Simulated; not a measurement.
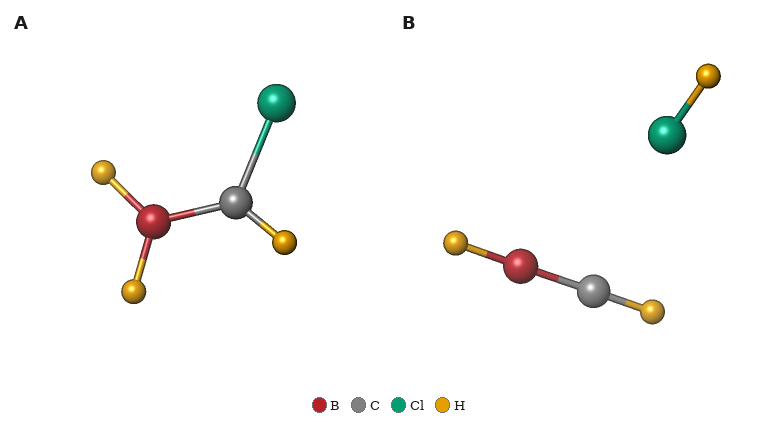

2 stationary structures of one formula. State: charge −1, singlet. Geometries: PBE0-D4/def2-TZVPD. Electronic energies: RHF-CCSD(T) (frozen core)/def2-TZVPPD, without zero-point energy. No frequency run is at hand to confirm each as a minimum.

Which is lowest in energy, and by how much?

A is lowest (Cs); B lies 181.3 kJ/mol above it (Cs).

Give E(B) − E(A) in kJ/mol at these levels too: PBE-D4/def2-TZVPPD; ωB97M-V/def2-TZVPPD; PBE0-D4/def2-TZVPD; PBE0-D4/def2-TZVPPD; RHF-CCSD(T) (frozen core)/def2-TZVPPD; B3LYP-D4/def2-TZVPPD; r2SCAN-D4/def2-TZVPPD.

```tsv
level	E(B) − E(A) (kJ/mol)
PBE-D4/def2-TZVPPD	+189.1
ωB97M-V/def2-TZVPPD	+192.3
PBE0-D4/def2-TZVPD	+204.3
PBE0-D4/def2-TZVPPD	+202.9
RHF-CCSD(T) (frozen core)/def2-TZVPPD	+181.3
B3LYP-D4/def2-TZVPPD	+186.4
r2SCAN-D4/def2-TZVPPD	+194.9
```

Timing: 14 timed runs behind this (inputs of 6 atoms) took 2.1 to 38 s of wall time each (median 4 s), on 2 threads of Arm Neoverse V1. The hosts were shared with other jobs. The program was a development build.
